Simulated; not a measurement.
**Run report: CH₆FNOSi, molecular dynamics (part 1 of 4)**

- system: CH₆FNOSi
- method: RKS B3LYP-D4/def2-mTZVP

It belongs to a series of runs on one base structure; here: dynamics from the highest image of the converged band. Figures and captions count atoms from 1; the log counts them from 0 in places.

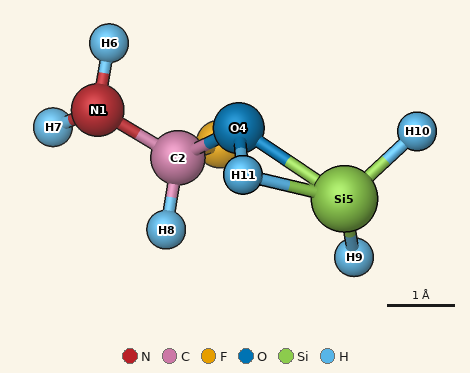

The input geometry (ball-and-stick view, seen at a tilt; atoms are numbered from 1 in the order of the input).

## Summary

| quantity | value |
| --- | --- |
| outcome | finished |
| mean temperature over the second half | 555 K |
| trajectory | 200 steps, 100 fs |
| ensemble | nve |
| temperature in the input | 300.0 K |
| time step | 0.5 fs |
| potential energy (last step) | −15267.7887 eV |
| mean-field energy (last step) | −15267.4789 eV |
| largest force (length of the vector) (last step) | 4.042 eV/Å |
| hardware | 2 threads of AMD EPYC (Zen 5), 24 GiB of memory available, shared host |
| wall time | 4.6 min (CPU time 8.8 min) |
| peak memory | 0.29 GiB |

## Remarks

So short a trajectory is not equilibrated.

## The input
```yaml
crystal:
  periodic: [false, false, false]
  atoms:
    - { symbol: "N", position_ang: [0.235557, -1.345166, 1.426635] }
    - { symbol: C, position_ang: [0.088645, -0.724478, 0.173665] }
    - { symbol: F, position_ang: [-1.073759, -1.134446, -0.518783] }
    - { symbol: O, position_ang: [-0.04561, 0.655306, 0.358004] }
    - { symbol: Si, position_ang: [0.212428, 1.89729, -1.133224] }
    - { symbol: H, position_ang: [-0.529751, -1.09294, 2.045687] }
    - { symbol: H, position_ang: [0.283577, -2.355041, 1.337272] }
    - { symbol: H, position_ang: [0.920361, -0.976941, -0.488816] }
    - { symbol: H, position_ang: [0.016623, 1.010226, -2.319823] }
    - { symbol: H, position_ang: [-1.050382, 2.693481, -1.07642] }
    - { symbol: H, position_ang: [1.007711, 1.315709, 0.216404] }
basis:
  gaussian: { orbitals: def2-mTZVP }
hamiltonian:
  xc: b3lyp
  dispersion: d4
md:
  timestep: 0.5
  n_steps: 200
  ensemble: nve
  temperature: 300.0
  initial_velocities: maxwell_boltzmann
  seed: 6163
```

Launched with:
```bash
dft run input.yaml --threads 2 --pin off --max-ram 3072MiB --backend cpu --events-out ev --progress --plain --runs-dir out
```

## The program's output
```
Engine: dft, x86_64-unknown-linux-gnu
Functional definition: B3LYP
  parameter a0 = 0.2
  parameter ax = 0.72
  parameter ac = 0.81
  exchange = (1 - a0 - ax)*slater_x + ax*b88_x + a0*exact_x
  correlation = (1 - ac)*vwn_rpa_c + ac*lyp_c
1183 factors; integrals over basis functions are off by at most 7.3e-4 eV
mean field evaluation 1: about -15258.7222 eV, gradient 7.0e1 eV
mean field evaluation 2: about -15236.7959 eV, gradient 1.2e2 eV
mean field evaluation 4: about -15267.0394 eV, gradient 8.0e0 eV
mean field evaluation 8: about -15267.1936 eV, gradient 4.2e-1 eV
mean field evaluation 16: about -15267.1940 eV, gradient 3.9e-5 eV
mean field -15267.19398685 eV, -561.0590305408 hartree, gradient 6.6e-6 eV, S^2 0.000000; 0 other end points of the search recorded, 0 dependent functions left out
the calculation of the forces begins
reference -15267.19425096 eV, -561.0590402469 hartree; 25, 25 occupied and 96, 96 virtual orbitals, 1183 factors
md step     0: t =     0.00 fs  T =   300.0 K  F+E_penalty+E_count = -15267.50933842 eV  E_kin = 0.349002 eV  conserved = -15267.16033642 eV  (29 SCF iters)
these checks for a lower state are left out or cut short: starts, cluster_reference, orbital_swaps, neighbouring_geometries, increment
1183 factors; integrals over basis functions are off by at most 7.5e-4 eV
mean field -15267.18121234 eV, -561.0585610862 hartree, gradient 1.4e-5 eV, S^2 0.000000; 0 other end points of the search recorded, 0 dependent functions left out
the calculation of the forces begins
reference -15267.18147602 eV, -561.0585707763 hartree; 25, 25 occupied and 96, 96 virtual orbitals, 1183 factors
md step     1: t =     0.50 fs  T =   289.5 K  F+E_penalty+E_count = -15267.49705744 eV  E_kin = 0.336842 eV  conserved = -15267.16021536 eV  (33 SCF iters, 3 dispersion substeps)
[... from here on the SCF iterations and repeated set-up lines of each step are left out, up to the last step ...]
md step     2: t =     1.00 fs  T =   261.3 K  F+E_penalty+E_count = -15267.46354021 eV  E_kin = 0.303986 eV  conserved = -15267.15955399 eV  (33 SCF iters, 3 dispersion substeps)
md step     3: t =     1.50 fs  T =   224.5 K  F+E_penalty+E_count = -15267.41966013 eV  E_kin = 0.261131 eV  conserved = -15267.15852925 eV  (33 SCF iters, 3 dispersion substeps)
md step     4: t =     2.00 fs  T =   192.6 K  F+E_penalty+E_count = -15267.38159387 eV  E_kin = 0.224021 eV  conserved = -15267.15757296 eV  (33 SCF iters, 3 dispersion substeps)
md step     5: t =     2.50 fs  T =   177.9 K  F+E_penalty+E_count = -15267.36415296 eV  E_kin = 0.206982 eV  conserved = -15267.15717096 eV  (33 SCF iters, 3 dispersion substeps)
md step     6: t =     3.00 fs  T =   185.7 K  F+E_penalty+E_count = -15267.37356672 eV  E_kin = 0.216055 eV  conserved = -15267.15751126 eV  (33 SCF iters, 3 dispersion substeps)
md step     7: t =     3.50 fs  T =   211.8 K  F+E_penalty+E_count = -15267.40471585 eV  E_kin = 0.246379 eV  conserved = -15267.15833648 eV  (32 SCF iters, 3 dispersion substeps)
md step     8: t =     4.00 fs  T =   245.6 K  F+E_penalty+E_count = -15267.44488458 eV  E_kin = 0.285714 eV  conserved = -15267.15917081 eV  (33 SCF iters, 3 dispersion substeps)
md step     9: t =     4.50 fs  T =   276.1 K  F+E_penalty+E_count = -15267.48087432 eV  E_kin = 0.321215 eV  conserved = -15267.15965888 eV  (33 SCF iters, 3 dispersion substeps)
md step    10: t =     5.00 fs  T =   296.5 K  F+E_penalty+E_count = -15267.50459710 eV  E_kin = 0.344892 eV  conserved = -15267.15970520 eV  (33 SCF iters, 3 dispersion substeps)
md step    11: t =     5.50 fs  T =   305.6 K  F+E_penalty+E_count = -15267.51488947 eV  E_kin = 0.355482 eV  conserved = -15267.15940724 eV  (33 SCF iters, 3 dispersion substeps)
md step    12: t =     6.00 fs  T =   307.1 K  F+E_penalty+E_count = -15267.51626267 eV  E_kin = 0.357316 eV  conserved = -15267.15894669 eV  (33 SCF iters, 3 dispersion substeps)
md step    13: t =     6.50 fs  T =   307.4 K  F+E_penalty+E_count = -15267.51616280 eV  E_kin = 0.357649 eV  conserved = -15267.15851405 eV  (33 SCF iters, 3 dispersion substeps)
md step    14: t =     7.00 fs  T =   312.7 K  F+E_penalty+E_count = -15267.52197202 eV  E_kin = 0.363727 eV  conserved = -15267.15824488 eV  (33 SCF iters, 3 dispersion substeps)
md step    15: t =     7.50 fs  T =   327.2 K  F+E_penalty+E_count = -15267.53879783 eV  E_kin = 0.380639 eV  conserved = -15267.15815855 eV  (32 SCF iters, 3 dispersion substeps)
md step    16: t =     8.00 fs  T =   353.1 K  F+E_penalty+E_count = -15267.56895556 eV  E_kin = 0.410792 eV  conserved = -15267.15816393 eV  (31 SCF iters, 3 dispersion substeps)
md step    17: t =     8.50 fs  T =   391.0 K  F+E_penalty+E_count = -15267.61302133 eV  E_kin = 0.454834 eV  conserved = -15267.15818754 eV  (28 SCF iters, 3 dispersion substeps)
md step    18: t =     9.00 fs  T =   440.4 K  F+E_penalty+E_count = -15267.67068184 eV  E_kin = 0.512362 eV  conserved = -15267.15831988 eV  (32 SCF iters, 3 dispersion substeps)
md step    19: t =     9.50 fs  T =   499.2 K  F+E_penalty+E_count = -15267.73948741 eV  E_kin = 0.580723 eV  conserved = -15267.15876413 eV  (32 SCF iters, 3 dispersion substeps)
md step    20: t =    10.00 fs  T =   561.1 K  F+E_penalty+E_count = -15267.81231007 eV  E_kin = 0.652737 eV  conserved = -15267.15957275 eV  (32 SCF iters, 3 dispersion substeps)
md step    21: t =    10.50 fs  T =   615.9 K  F+E_penalty+E_count = -15267.87703614 eV  E_kin = 0.716558 eV  conserved = -15267.16047798 eV  (32 SCF iters, 3 dispersion substeps)
md step    22: t =    11.00 fs  T =   653.0 K  F+E_penalty+E_count = -15267.92068525 eV  E_kin = 0.759646 eV  conserved = -15267.16103899 eV  (32 SCF iters, 3 dispersion substeps)
md step    23: t =    11.50 fs  T =   666.1 K  F+E_penalty+E_count = -15267.93587128 eV  E_kin = 0.774932 eV  conserved = -15267.16093946 eV  (32 SCF iters, 3 dispersion substeps)
md step    24: t =    12.00 fs  T =   657.8 K  F+E_penalty+E_count = -15267.92537593 eV  E_kin = 0.765203 eV  conserved = -15267.16017305 eV  (33 SCF iters, 3 dispersion substeps)
md step    25: t =    12.50 fs  T =   638.7 K  F+E_penalty+E_count = -15267.90203516 eV  E_kin = 0.742969 eV  conserved = -15267.15906642 eV  (33 SCF iters, 3 dispersion substeps)
md step    26: t =    13.00 fs  T =   623.6 K  F+E_penalty+E_count = -15267.88359263 eV  E_kin = 0.725436 eV  conserved = -15267.15815654 eV  (33 SCF iters, 3 dispersion substeps)
md step    27: t =    13.50 fs  T =   624.6 K  F+E_penalty+E_count = -15267.88453378 eV  E_kin = 0.726630 eV  conserved = -15267.15790364 eV  (32 SCF iters, 3 dispersion substeps)
md step    28: t =    14.00 fs  T =   645.4 K  F+E_penalty+E_count = -15267.90922071 eV  E_kin = 0.750837 eV  conserved = -15267.15838389 eV  (32 SCF iters, 3 dispersion substeps)
md step    29: t =    14.50 fs  T =   680.3 K  F+E_penalty+E_count = -15267.95069942 eV  E_kin = 0.791443 eV  conserved = -15267.15925691 eV  (32 SCF iters, 3 dispersion substeps)
md step    30: t =    15.00 fs  T =   718.2 K  F+E_penalty+E_count = -15267.99561286 eV  E_kin = 0.835554 eV  conserved = -15267.16005901 eV  (32 SCF iters, 3 dispersion substeps)
md step    31: t =    15.50 fs  T =   748.3 K  F+E_penalty+E_count = -15268.03109317 eV  E_kin = 0.870577 eV  conserved = -15267.16051655 eV  (32 SCF iters, 3 dispersion substeps)
md step    32: t =    16.00 fs  T =   763.7 K  F+E_penalty+E_count = -15268.04909788 eV  E_kin = 0.888487 eV  conserved = -15267.16061109 eV  (32 SCF iters, 3 dispersion substeps)
md step    33: t =    16.50 fs  T =   762.1 K  F+E_penalty+E_count = -15268.04706533 eV  E_kin = 0.886639 eV  conserved = -15267.16042647 eV  (32 SCF iters, 3 dispersion substeps)
md step    34: t =    17.00 fs  T =   745.2 K  F+E_penalty+E_count = -15268.02693389 eV  E_kin = 0.866948 eV  conserved = -15267.15998613 eV  (31 SCF iters, 3 dispersion substeps)
md step    35: t =    17.50 fs  T =   718.2 K  F+E_penalty+E_count = -15267.99478113 eV  E_kin = 0.835508 eV  conserved = -15267.15927295 eV  (28 SCF iters, 3 dispersion substeps)
md step    36: t =    18.00 fs  T =   689.7 K  F+E_penalty+E_count = -15267.96081491 eV  E_kin = 0.802389 eV  conserved = -15267.15842623 eV  (30 SCF iters, 3 dispersion substeps)
md step    37: t =    18.50 fs  T =   669.9 K  F+E_penalty+E_count = -15267.93710347 eV  E_kin = 0.779269 eV  conserved = -15267.15783419 eV  (31 SCF iters, 3 dispersion substeps)
md step    38: t =    19.00 fs  T =   665.4 K  F+E_penalty+E_count = -15267.93199467 eV  E_kin = 0.774129 eV  conserved = -15267.15786595 eV  (31 SCF iters, 3 dispersion substeps)
md step    39: t =    19.50 fs  T =   676.1 K  F+E_penalty+E_count = -15267.94498870 eV  E_kin = 0.786496 eV  conserved = -15267.15849222 eV  (31 SCF iters, 3 dispersion substeps)
md step    40: t =    20.00 fs  T =   694.4 K  F+E_penalty+E_count = -15267.96714655 eV  E_kin = 0.807838 eV  conserved = -15267.15930885 eV  (31 SCF iters, 3 dispersion substeps)
md step    41: t =    20.50 fs  T =   710.7 K  F+E_penalty+E_count = -15267.98675267 eV  E_kin = 0.826830 eV  conserved = -15267.15992315 eV  (31 SCF iters, 3 dispersion substeps)
md step    42: t =    21.00 fs  T =   717.6 K  F+E_penalty+E_count = -15267.99502510 eV  E_kin = 0.834823 eV  conserved = -15267.16020235 eV  (31 SCF iters, 3 dispersion substeps)
md step    43: t =    21.50 fs  T =   711.8 K  F+E_penalty+E_count = -15267.98829234 eV  E_kin = 0.828097 eV  conserved = -15267.16019517 eV  (31 SCF iters, 3 dispersion substeps)
md step    44: t =    22.00 fs  T =   694.1 K  F+E_penalty+E_count = -15267.96747166 eV  E_kin = 0.807514 eV  conserved = -15267.15995731 eV  (31 SCF iters, 3 dispersion substeps)
md step    45: t =    22.50 fs  T =   668.5 K  F+E_penalty+E_count = -15267.93720642 eV  E_kin = 0.777704 eV  conserved = -15267.15950256 eV  (32 SCF iters, 3 dispersion substeps)
md step    46: t =    23.00 fs  T =   641.7 K  F+E_penalty+E_count = -15267.90537597 eV  E_kin = 0.746472 eV  conserved = -15267.15890371 eV  (31 SCF iters, 3 dispersion substeps)
md step    47: t =    23.50 fs  T =   621.7 K  F+E_penalty+E_count = -15267.88164923 eV  E_kin = 0.723251 eV  conserved = -15267.15839847 eV  (31 SCF iters, 3 dispersion substeps)
md step    48: t =    24.00 fs  T =   615.0 K  F+E_penalty+E_count = -15267.87375013 eV  E_kin = 0.715431 eV  conserved = -15267.15831880 eV  (31 SCF iters, 3 dispersion substeps)
md step    49: t =    24.50 fs  T =   622.2 K  F+E_penalty+E_count = -15267.88260745 eV  E_kin = 0.723777 eV  conserved = -15267.15883022 eV  (31 SCF iters, 3 dispersion substeps)
md step    50: t =    25.00 fs  T =   636.4 K  F+E_penalty+E_count = -15267.90008530 eV  E_kin = 0.740349 eV  conserved = -15267.15973624 eV  (32 SCF iters, 3 dispersion substeps)
md step    51: t =    25.50 fs  T =   645.9 K  F+E_penalty+E_count = -15267.91202086 eV  E_kin = 0.751457 eV  conserved = -15267.16056396 eV  (33 SCF iters, 3 dispersion substeps)
md step    52: t =    26.00 fs  T =   640.0 K  F+E_penalty+E_count = -15267.90535449 eV  E_kin = 0.744516 eV  conserved = -15267.16083875 eV  (32 SCF iters, 3 dispersion substeps)
md step    53: t =    26.50 fs  T =   614.6 K  F+E_penalty+E_count = -15267.87534465 eV  E_kin = 0.715000 eV  conserved = -15267.16034438 eV  (28 SCF iters, 3 dispersion substeps)
md step    54: t =    27.00 fs  T =   575.5 K  F+E_penalty+E_count = -15267.82880848 eV  E_kin = 0.669503 eV  conserved = -15267.15930503 eV  (31 SCF iters, 3 dispersion substeps)
md step    55: t =    27.50 fs  T =   535.0 K  F+E_penalty+E_count = -15267.78070138 eV  E_kin = 0.622359 eV  conserved = -15267.15834197 eV  (31 SCF iters, 3 dispersion substeps)
md step    56: t =    28.00 fs  T =   504.6 K  F+E_penalty+E_count = -15267.74502817 eV  E_kin = 0.587012 eV  conserved = -15267.15801662 eV  (31 SCF iters, 3 dispersion substeps)
md step    57: t =    28.50 fs  T =   488.6 K  F+E_penalty+E_count = -15267.72672665 eV  E_kin = 0.568403 eV  conserved = -15267.15832398 eV  (32 SCF iters, 3 dispersion substeps)
md step    58: t =    29.00 fs  T =   483.8 K  F+E_penalty+E_count = -15267.72154954 eV  E_kin = 0.562774 eV  conserved = -15267.15877571 eV  (32 SCF iters, 3 dispersion substeps)
md step    59: t =    29.50 fs  T =   484.7 K  F+E_penalty+E_count = -15267.72287726 eV  E_kin = 0.563924 eV  conserved = -15267.15895316 eV  (32 SCF iters, 3 dispersion substeps)
md step    60: t =    30.00 fs  T =   489.2 K  F+E_penalty+E_count = -15267.72787783 eV  E_kin = 0.569054 eV  conserved = -15267.15882337 eV  (33 SCF iters, 3 dispersion substeps)
md step    61: t =    30.50 fs  T =   498.3 K  F+E_penalty+E_count = -15267.73827388 eV  E_kin = 0.579657 eV  conserved = -15267.15861712 eV  (33 SCF iters, 3 dispersion substeps)
md step    62: t =    31.00 fs  T =   514.5 K  F+E_penalty+E_count = -15267.75710035 eV  E_kin = 0.598523 eV  conserved = -15267.15857743 eV  (33 SCF iters, 3 dispersion substeps)
md step    63: t =    31.50 fs  T =   538.3 K  F+E_penalty+E_count = -15267.78504840 eV  E_kin = 0.626232 eV  conserved = -15267.15881639 eV  (33 SCF iters, 3 dispersion substeps)
md step    64: t =    32.00 fs  T =   566.8 K  F+E_penalty+E_count = -15267.81869221 eV  E_kin = 0.659406 eV  conserved = -15267.15928611 eV  (32 SCF iters, 3 dispersion substeps)
md step    65: t =    32.50 fs  T =   594.3 K  F+E_penalty+E_count = -15267.85117461 eV  E_kin = 0.691365 eV  conserved = -15267.15980935 eV  (33 SCF iters, 3 dispersion substeps)
md step    66: t =    33.00 fs  T =   614.4 K  F+E_penalty+E_count = -15267.87489214 eV  E_kin = 0.714738 eV  conserved = -15267.16015391 eV  (33 SCF iters, 3 dispersion substeps)
md step    67: t =    33.50 fs  T =   623.1 K  F+E_penalty+E_count = -15267.88497650 eV  E_kin = 0.724822 eV  conserved = -15267.16015425 eV  (33 SCF iters, 3 dispersion substeps)
md step    68: t =    34.00 fs  T =   620.5 K  F+E_penalty+E_count = -15267.88170841 eV  E_kin = 0.721876 eV  conserved = -15267.15983209 eV  (33 SCF iters, 3 dispersion substeps)
md step    69: t =    34.50 fs  T =   611.0 K  F+E_penalty+E_count = -15267.87017754 eV  E_kin = 0.710790 eV  conserved = -15267.15938718 eV  (33 SCF iters, 3 dispersion substeps)
md step    70: t =    35.00 fs  T =   600.3 K  F+E_penalty+E_count = -15267.85739081 eV  E_kin = 0.698368 eV  conserved = -15267.15902269 eV  (32 SCF iters, 3 dispersion substeps)
md step    71: t =    35.50 fs  T =   593.5 K  F+E_penalty+E_count = -15267.84922248 eV  E_kin = 0.690405 eV  conserved = -15267.15881786 eV  (28 SCF iters, 3 dispersion substeps)
md step    72: t =    36.00 fs  T =   593.2 K  F+E_penalty+E_count = -15267.84891175 eV  E_kin = 0.690082 eV  conserved = -15267.15882956 eV  (32 SCF iters, 3 dispersion substeps)
md step    73: t =    36.50 fs  T =   598.9 K  F+E_penalty+E_count = -15267.85594305 eV  E_kin = 0.696775 eV  conserved = -15267.15916840 eV  (32 SCF iters, 3 dispersion substeps)
md step    74: t =    37.00 fs  T =   605.9 K  F+E_penalty+E_count = -15267.86462775 eV  E_kin = 0.704849 eV  conserved = -15267.15977840 eV  (31 SCF iters, 3 dispersion substeps)
md step    75: t =    37.50 fs  T =   606.0 K  F+E_penalty+E_count = -15267.86530106 eV  E_kin = 0.705010 eV  conserved = -15267.16029057 eV  (31 SCF iters, 3 dispersion substeps)
md step    76: t =    38.00 fs  T =   592.7 K  F+E_penalty+E_count = -15267.84983567 eV  E_kin = 0.689525 eV  conserved = -15267.16031108 eV  (32 SCF iters, 3 dispersion substeps)
md step    77: t =    38.50 fs  T =   565.4 K  F+E_penalty+E_count = -15267.81747267 eV  E_kin = 0.657701 eV  conserved = -15267.15977175 eV  (33 SCF iters, 3 dispersion substeps)
md step    78: t =    39.00 fs  T =   530.5 K  F+E_penalty+E_count = -15267.77603042 eV  E_kin = 0.617105 eV  conserved = -15267.15892510 eV  (33 SCF iters, 3 dispersion substeps)
md step    79: t =    39.50 fs  T =   498.7 K  F+E_penalty+E_count = -15267.73830196 eV  E_kin = 0.580190 eV  conserved = -15267.15811181 eV  (33 SCF iters, 3 dispersion substeps)
md step    80: t =    40.00 fs  T =   480.8 K  F+E_penalty+E_count = -15267.71686448 eV  E_kin = 0.559280 eV  conserved = -15267.15758475 eV  (33 SCF iters, 3 dispersion substeps)
md step    81: t =    40.50 fs  T =   483.6 K  F+E_penalty+E_count = -15267.72001046 eV  E_kin = 0.562543 eV  conserved = -15267.15746791 eV  (33 SCF iters, 3 dispersion substeps)
md step    82: t =    41.00 fs  T =   508.7 K  F+E_penalty+E_count = -15267.74962734 eV  E_kin = 0.591845 eV  conserved = -15267.15778255 eV  (33 SCF iters, 3 dispersion substeps)
md step    83: t =    41.50 fs  T =   552.1 K  F+E_penalty+E_count = -15267.80077131 eV  E_kin = 0.642299 eV  conserved = -15267.15847245 eV  (33 SCF iters, 3 dispersion substeps)
md step    84: t =    42.00 fs  T =   604.5 K  F+E_penalty+E_count = -15267.86260148 eV  E_kin = 0.703200 eV  conserved = -15267.15940184 eV  (33 SCF iters, 3 dispersion substeps)
md step    85: t =    42.50 fs  T =   653.6 K  F+E_penalty+E_count = -15267.92068521 eV  E_kin = 0.760352 eV  conserved = -15267.16033327 eV  (33 SCF iters, 3 dispersion substeps)
md step    86: t =    43.00 fs  T =   687.7 K  F+E_penalty+E_count = -15267.96090272 eV  E_kin = 0.799975 eV  conserved = -15267.16092742 eV  (32 SCF iters, 3 dispersion substeps)
md step    87: t =    43.50 fs  T =   699.7 K  F+E_penalty+E_count = -15267.97478660 eV  E_kin = 0.813959 eV  conserved = -15267.16082757 eV  (33 SCF iters, 3 dispersion substeps)
md step    88: t =    44.00 fs  T =   691.9 K  F+E_penalty+E_count = -15267.96479103 eV  E_kin = 0.804905 eV  conserved = -15267.15988598 eV  (33 SCF iters, 3 dispersion substeps)
md step    89: t =    44.50 fs  T =   677.0 K  F+E_penalty+E_count = -15267.94601420 eV  E_kin = 0.787564 eV  conserved = -15267.15845013 eV  (27 SCF iters, 3 dispersion substeps)
md step    90: t =    45.00 fs  T =   673.1 K  F+E_penalty+E_count = -15267.94043665 eV  E_kin = 0.783060 eV  conserved = -15267.15737687 eV  (31 SCF iters, 3 dispersion substeps)
md step    91: t =    45.50 fs  T =   693.3 K  F+E_penalty+E_count = -15267.96405067 eV  E_kin = 0.806575 eV  conserved = -15267.15747594 eV  (32 SCF iters, 3 dispersion substeps)
md step    92: t =    46.00 fs  T =   736.2 K  F+E_penalty+E_count = -15268.01518388 eV  E_kin = 0.856425 eV  conserved = -15267.15875871 eV  (33 SCF iters, 3 dispersion substeps)
md step    93: t =    46.50 fs  T =   785.7 K  F+E_penalty+E_count = -15268.07445792 eV  E_kin = 0.914073 eV  conserved = -15267.16038488 eV  (33 SCF iters, 3 dispersion substeps)
md step    94: t =    47.00 fs  T =   821.4 K  F+E_penalty+E_count = -15268.11700903 eV  E_kin = 0.955594 eV  conserved = -15267.16141492 eV  (32 SCF iters, 3 dispersion substeps)
md step    95: t =    47.50 fs  T =   829.5 K  F+E_penalty+E_count = -15268.12647888 eV  E_kin = 0.965004 eV  conserved = -15267.16147521 eV  (32 SCF iters, 3 dispersion substeps)
md step    96: t =    48.00 fs  T =   808.3 K  F+E_penalty+E_count = -15268.10109131 eV  E_kin = 0.940316 eV  conserved = -15267.16077535 eV  (33 SCF iters, 3 dispersion substeps)
md step    97: t =    48.50 fs  T =   766.1 K  F+E_penalty+E_count = -15268.05101165 eV  E_kin = 0.891257 eV  conserved = -15267.15975491 eV  (33 SCF iters, 3 dispersion substeps)
```
